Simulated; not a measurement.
## Nudged elastic band, with input and output: C₂H₈BBrO (part 2 of 2)

Continued. System: C₂H₈BBrO. Method: RKS revPBE-D4/def2-SVP. It belongs to a series of runs on one base structure; here: band between the two ends.

Geometry of the input (Å):
```
B  -0.2771  0.0662  -0.1931
O  -0.4630  0.5309  1.1015
H  -1.3425  0.3175  1.4650
C  1.1340  0.3327  -0.8482
H  1.7062  -0.6227  -0.8516
H  1.0447  0.6318  -1.9131
H  1.7425  1.0829  -0.3069
C  -1.4486  -0.6930  -0.9442
H  -2.3098  -0.9812  -0.3050
H  -1.8391  -0.0373  -1.7546
H  -1.0737  -1.6048  -1.4551
Br 1.6697  2.4438  2.7529
H  0.7049  1.5888  2.0706
```

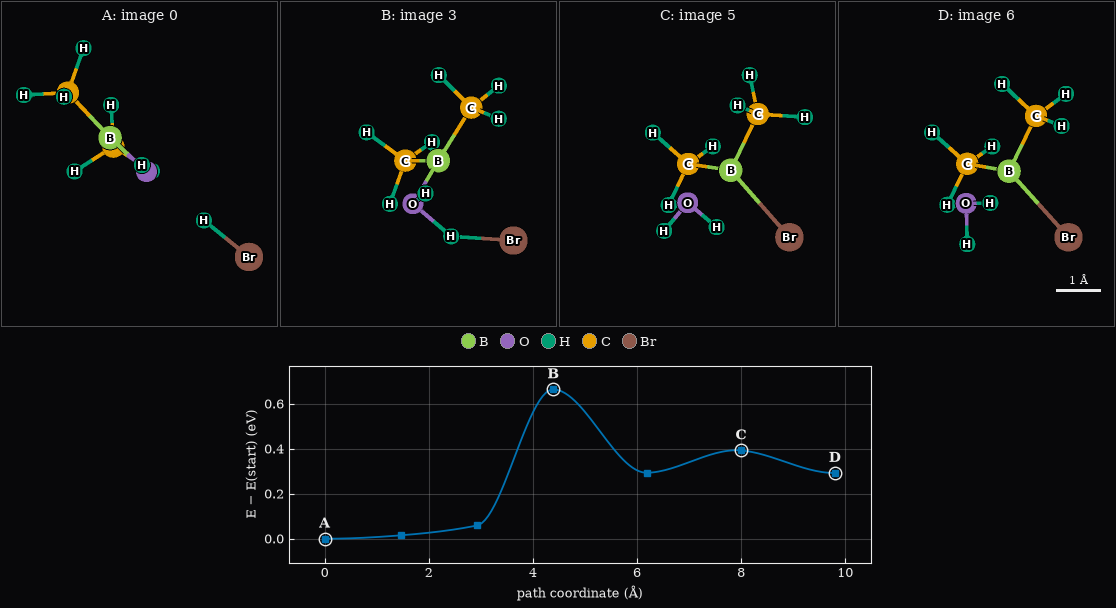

Fig. 1: Images of the last band (counted from 0; ball-and-stick, seen at a tilt) above the energy along the path; the line is a cubic interpolation that uses the forces. The highest image is number 3, 0.664 eV above the start and 0.372 eV above the end (the climbing image); the end lies 0.292 eV above the start. A further maximum stands at image 5, 0.392 eV from the start, so the path isn't one elementary step. The path is 9.80 Å long. The band converged in 33 iterations.

```
Total energy: -74956.71883471 eV, -2754.6086096867 hartree
Atom 0 at    -0.002716     0.191009    -0.023230 Å, force    -0.002501    -0.000445     0.002915 eV/Å
Atom 1 at     0.094405    -0.167765     1.461104 Å, force    -0.003171     0.012885    -0.000637 eV/Å
Atom 2 at    -0.778537    -0.478460     1.777390 Å, force     0.001467    -0.003660    -0.002098 eV/Å
Atom 3 at     1.399841     0.240445    -0.730121 Å, force     0.005125    -0.003745    -0.001209 eV/Å
Atom 4 at     1.675792    -0.802774    -1.012087 Å, force    -0.001943     0.000973     0.001107 eV/Å
Atom 5 at     1.371548     0.832737    -1.665400 Å, force    -0.000170     0.000231     0.000501 eV/Å
Atom 6 at     2.207521     0.633133    -0.082927 Å, force    -0.000257     0.001323     0.000983 eV/Å
Atom 7 at    -1.371280    -0.162923    -0.722305 Å, force     0.004843    -0.014035    -0.000244 eV/Å
Atom 8 at    -2.266258     0.050080    -0.102576 Å, force    -0.002440     0.000325     0.002274 eV/Å
Atom 9 at    -1.486765     0.374895    -1.683520 Å, force    -0.002538     0.003146    -0.002704 eV/Å
Atom 10 at    -1.376763    -1.252089    -0.963036 Å, force    -0.001552     0.007291    -0.000191 eV/Å
Atom 11 at    -0.257568     2.558911     0.907393 Å, force    -0.000197     0.008220    -0.001372 eV/Å
Atom 12 at     0.039077     1.038402     1.657614 Å, force     0.003335    -0.012508     0.000675 eV/Å
Dipole moment:    -0.194555    -0.658768     0.066821 e Å
this run last wrote the band of iteration 33 to [file]; this run last wrote the band within `neb.f_tol` of iteration 20 to [file]
```

The last band as extended XYZ (Å, eV, eV/Å):
```
13
Properties=species:S:1:pos:R:3:forces:R:3 image=0 energy=-74957.38267
B    -0.2771    0.0662   -0.1931   -0.0045   0.0093  -0.0041
O    -0.4630    0.5309    1.1015   -0.0002  -0.0053   0.0000
H    -1.3425    0.3175    1.4650    0.0010   0.0012   0.0013
C     1.1340    0.3327   -0.8482   -0.0009  -0.0028   0.0041
H     1.7062   -0.6227   -0.8516    0.0027  -0.0022  -0.0016
H     1.0447    0.6318   -1.9131   -0.0008   0.0009  -0.0021
H     1.7425    1.0829   -0.3069    0.0006   0.0008   0.0008
C    -1.4486   -0.6930   -0.9442    0.0002  -0.0003   0.0022
H    -2.3098   -0.9812   -0.3050    0.0010   0.0003  -0.0011
H    -1.8391   -0.0373   -1.7546    0.0011  -0.0010   0.0004
H    -1.0737   -1.6048   -1.4551    0.0002  -0.0008   0.0009
Br    1.6697    2.4438    2.7529   -0.0051  -0.0048  -0.0031
H     0.7049    1.5888    2.0706    0.0046   0.0048   0.0023
13
Properties=species:S:1:pos:R:3:forces:R:3 image=1 energy=-74957.36766
B    -0.1684   -0.0721   -0.1155    0.0037  -0.0199   0.0016
O    -0.2198    0.1087    1.2616   -0.0064   0.0157  -0.0025
H    -1.1017   -0.0826    1.6326   -0.0025   0.0025  -0.0009
C     1.2253    0.1868   -0.8095   -0.0023   0.0033   0.0017
H     1.6859   -0.7987   -1.0492   -0.0011   0.0017   0.0031
H     1.1147    0.7112   -1.7811   -0.0006   0.0000  -0.0035
H     1.9402    0.7460   -0.1754   -0.0022   0.0045  -0.0011
C    -1.4603   -0.5256   -0.9127   -0.0008   0.0003  -0.0031
H    -2.3281   -0.8117   -0.2817    0.0003  -0.0059  -0.0017
H    -1.7852    0.3128   -1.5687   -0.0049  -0.0020  -0.0020
H    -1.2360   -1.3691   -1.5994    0.0034   0.0006  -0.0010
Br    1.0312    2.9925    2.2746    0.0107  -0.0002   0.0072
H     0.5506    1.6575    1.9427    0.0027  -0.0006   0.0021
13
Properties=species:S:1:pos:R:3:forces:R:3 image=2 energy=-74957.32382
B    -0.0431   -0.1344   -0.0383    0.0023  -0.0401  -0.0022
O     0.0044   -0.1974    1.3521   -0.0032   0.0011  -0.0087
H    -0.8716   -0.3977    1.7333   -0.0022   0.0123   0.0050
C     1.3309    0.1160   -0.7736   -0.0127  -0.0045  -0.0037
H     1.6642   -0.8443   -1.2293    0.0029   0.0031  -0.0005
H     1.2294    0.8316   -1.6152    0.0011   0.0053   0.0034
H     2.1367    0.4628   -0.0978    0.0009  -0.0032  -0.0001
C    -1.4133   -0.3473   -0.8038   -0.0252   0.0105  -0.0135
H    -2.3115   -0.3632   -0.1506    0.0034  -0.0231  -0.0051
H    -1.5607    0.4460   -1.5671    0.0009  -0.0055   0.0051
H    -1.3901   -1.3056   -1.3680    0.0090  -0.0075  -0.0114
Br    0.2035    3.1188    1.6463    0.0181   0.0388   0.0248
H     0.2695    1.6702    1.7304    0.0045   0.0128   0.0070
13
Properties=species:S:1:pos:R:3:forces:R:3 image=3 energy=-74956.71879
B    -0.0027    0.1910   -0.0232   -0.0025  -0.0004   0.0029
O     0.0944   -0.1678    1.4611   -0.0032   0.0129  -0.0006
H    -0.7785   -0.4785    1.7774    0.0015  -0.0037  -0.0021
C     1.3998    0.2404   -0.7301    0.0051  -0.0037  -0.0012
H     1.6758   -0.8028   -1.0121   -0.0019   0.0010   0.0011
H     1.3715    0.8327   -1.6654   -0.0002   0.0002   0.0005
H     2.2075    0.6331   -0.0829   -0.0003   0.0013   0.0010
C    -1.3713   -0.1629   -0.7223    0.0048  -0.0140  -0.0002
H    -2.2663    0.0501   -0.1026   -0.0024   0.0003   0.0023
H    -1.4868    0.3749   -1.6835   -0.0025   0.0031  -0.0027
H    -1.3768   -1.2521   -0.9630   -0.0016   0.0073  -0.0002
Br   -0.2576    2.5589    0.9074   -0.0002   0.0082  -0.0014
H     0.0391    1.0384    1.6576    0.0033  -0.0125   0.0007
13
Properties=species:S:1:pos:R:3:forces:R:3 image=4 energy=-74957.08960
B    -0.1535    0.5038   -0.0707    0.0011  -0.0002  -0.0025
O    -0.0911   -0.2634    1.4943    0.0012  -0.0014   0.0016
H    -0.6529    0.3638    2.0107    0.0004  -0.0045  -0.0016
C     1.3217    0.3425   -0.6596    0.0008   0.0003   0.0013
H     1.5754   -0.7252   -0.8407    0.0008  -0.0003  -0.0013
H     1.3816    0.8551   -1.6421   -0.0007   0.0002  -0.0004
H     2.1181    0.7912   -0.0268    0.0001  -0.0006  -0.0006
C    -1.3960   -0.1678   -0.8054    0.0008  -0.0012   0.0007
H    -2.3461   -0.0925   -0.2375   -0.0005   0.0018   0.0010
H    -1.5643    0.3362   -1.7801    0.0013  -0.0001  -0.0003
H    -1.2036   -1.2412   -1.0197   -0.0015  -0.0009   0.0014
Br   -0.5554    2.4369    0.5700    0.0011   0.0013   0.0020
H     0.8145   -0.0837    1.8258   -0.0049   0.0056  -0.0011
13
Properties=species:S:1:pos:R:3:forces:R:3 image=5 energy=-74956.99026
B    -0.1374    0.5194   -0.1034    0.0020   0.0002  -0.0011
O    -0.1398   -0.1208    1.5301   -0.0012   0.0023   0.0017
H    -0.7441    0.5196    1.9749   -0.0017  -0.0008  -0.0014
C     1.3450    0.2352   -0.6226    0.0019  -0.0023   0.0020
H     1.5388   -0.8553   -0.7249   -0.0007  -0.0012   0.0015
H     1.4609    0.6750   -1.6353    0.0005  -0.0019  -0.0011
H     2.1484    0.6800    0.0039    0.0004  -0.0019  -0.0003
C    -1.3958   -0.1658   -0.8258   -0.0002   0.0008  -0.0003
H    -1.8349   -0.9761   -0.2050    0.0065  -0.0082  -0.0033
H    -2.2115    0.5469   -1.0564   -0.0058  -0.0012   0.0097
H    -1.0854   -0.6386   -1.7812   -0.0014   0.0093  -0.0056
Br   -0.4386    2.5150    0.3793    0.0024  -0.0004  -0.0026
H     0.7426    0.1209    1.8846   -0.0025   0.0052   0.0009
13
Properties=species:S:1:pos:R:3:forces:R:3 image=6 energy=-74957.09055
B    -0.0567    0.5186   -0.1152   -0.0004   0.0073  -0.0004
O    -0.0837    0.0016    1.5466    0.0037   0.0058  -0.0002
H    -1.0153    0.1320    1.8264   -0.0018   0.0030  -0.0015
C     1.3962    0.1216   -0.6348   -0.0006  -0.0016   0.0010
H     1.5290   -0.9816   -0.6566    0.0011  -0.0008  -0.0002
H     1.5257    0.4876   -1.6747   -0.0002  -0.0002  -0.0001
H     2.2237    0.5597   -0.0387   -0.0006   0.0003  -0.0002
C    -1.3560   -0.1470   -0.7605    0.0004  -0.0003   0.0027
H    -1.2857   -1.2566   -0.7673   -0.0007  -0.0015  -0.0010
H    -2.3097    0.1412   -0.2677    0.0001   0.0001  -0.0009
H    -1.4438    0.1759   -1.8186    0.0003   0.0001  -0.0008
Br   -0.2653    2.5579    0.1912   -0.0005  -0.0100   0.0047
H     0.3898    0.7447    1.9881   -0.0008  -0.0023  -0.0030
```

Results in brief:

```tsv
quantity	value
outcome	converged
highest image above the start	0.664 eV
highest image above the end	0.372 eV
wall time	84 s (CPU time 5.1 min)
peak memory	0.21 GiB
```

Whether the highest image is a saddle point, and of what order, was not checked.

Hardware: 4 threads of AMD EPYC 9R45 (Zen 5). The host was shared with other jobs. The program was a development build.
